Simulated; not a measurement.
```xyz
11

N     0.0293    0.0193   -2.2258
H     0.8467    0.0796   -2.8205
H    -0.6371   -0.5870   -2.6882
H    -0.3817    0.9446   -2.1893
Si   -0.3436    0.2588    1.8410
N     0.7534   -0.4825    0.7578
H     0.3005    0.3997    3.1754
H    -0.6818    1.6048    1.3022
H    -1.6433   -0.4484    2.0711
H     0.5550   -0.4431   -0.2402
H     1.2026   -1.3458    1.0166
```

Geometry: PBE0-D4/def2-TZVP.

All numbers below come from an electronic-structure code, RKS PBE0-D4/def2-TZVPPD.

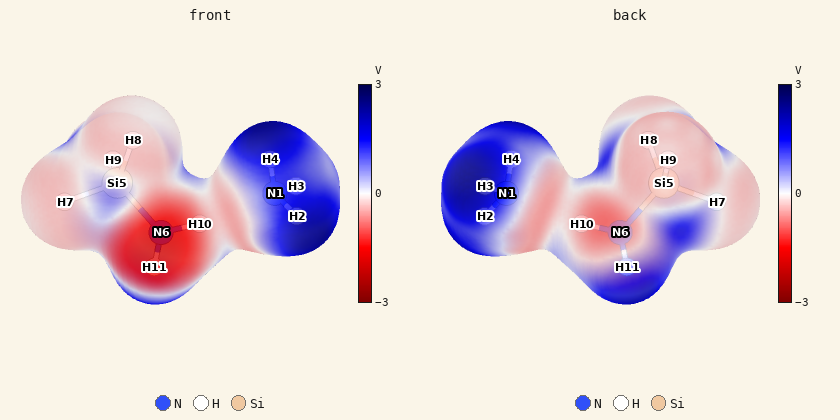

NH3···H5NSi (SMILES N.[SiH3]N). The electrostatic potential painted on the density surface at 0.004 e/bohr³, seen from the front and from behind; the colour scale runs from red (negative) to blue (positive).

Where is the surface potential most negative and most positive?

The most negative region (about −1.8 V) lies over N6, the most positive (about +2.5 V) over H2, H3 and H4. N6 is a likely acceptor of a hydrogen bond.

The PBE0-D4/def2-TZVPPD run behind this (11 atoms in its input) took 1.8 s on 4 threads of Arm Neoverse V2. The command was `dft run in.yaml --threads 4 --pin off --events-out ev --progress --plain --max-ram 9574MiB`. The host was shared, so the time is rough. The program was a development build.
